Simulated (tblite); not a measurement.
Frequency calculation of NF₃

The run: frequency calculation of NF₃ (nitrogen trifluoride), SMILES FN(F)F. Method and program: GFN2-xTB harmonic vibrations, gas phase (tblite 0.8.0).

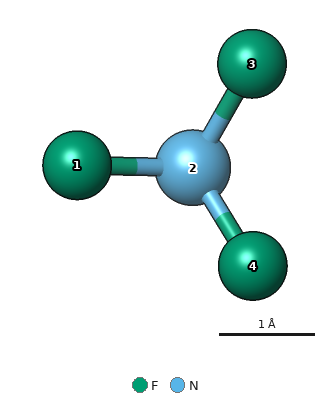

*The structure (ball-and-stick view, seen at a tilt; atoms are numbered from 1 in the order of the input).*

Bond lengths as drawn: F–N 1.36 Å.

### The input
```
{"job": {"kind": "ir", "xc": "GFN2-xTB", "basis": "xTB"}, "charge": 0, "multiplicity": 1}
F      1.203455    -0.276217    -0.153851
N      0.003956     0.000891     0.421911
F     -0.351783     1.179834    -0.152357
F     -0.835160    -0.894963    -0.161412
```

The first line tells a small driver script what to run in tblite; the rest is the geometry in Å.

Launch command:
```bash
OMP_NUM_THREADS=1 python <driver script> task.json out
```

### Output
```
mode    cm-1     km/mol
  1     444.9      0.99
  2     444.9      1.01
  3     578.0     26.54
  4     811.1    250.49
  5     811.7    250.65
  6     983.9     28.95
ZPE 24.371  H(298)-E 36.645  G(298)-E -41.724 kJ/mol  S 262.85 J/(mol K)
```

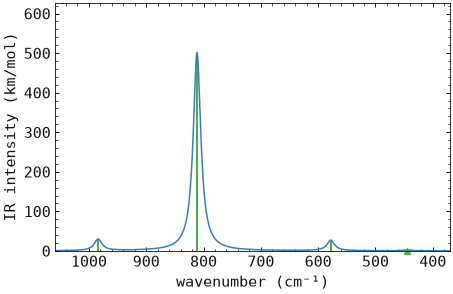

*Harmonic infrared spectrum, unscaled: sticks (degenerate modes added up, dark ones marked on the axis) with a Lorentzian envelope of 16 cm⁻¹ full width, scaled to the tallest stick.*

6 modes from 445 to 984 cm⁻¹, none imaginary. The strongest line is at 811 cm⁻¹ (501 km/mol). All modes, in cm⁻¹ (km/mol): 445 (1.0), 445 (1.0), 578 (27), 811 (250), 812 (251), 984 (29).

### Key numbers

| quantity | value |
| --- | --- |
| outcome | converged |
| total energy | −461.3063 eV |
| zero-point energy | 5.8250 kcal/mol |
| hardware | 1 CPU thread, shared host |
| peak memory | 0.19 GiB |

Cost: the GFN2-xTB harmonic vibrations run behind this (4 atoms in its input) needed 0.07 s on one thread of Arm Neoverse V1. The machine was shared with other jobs, which can slow a run.
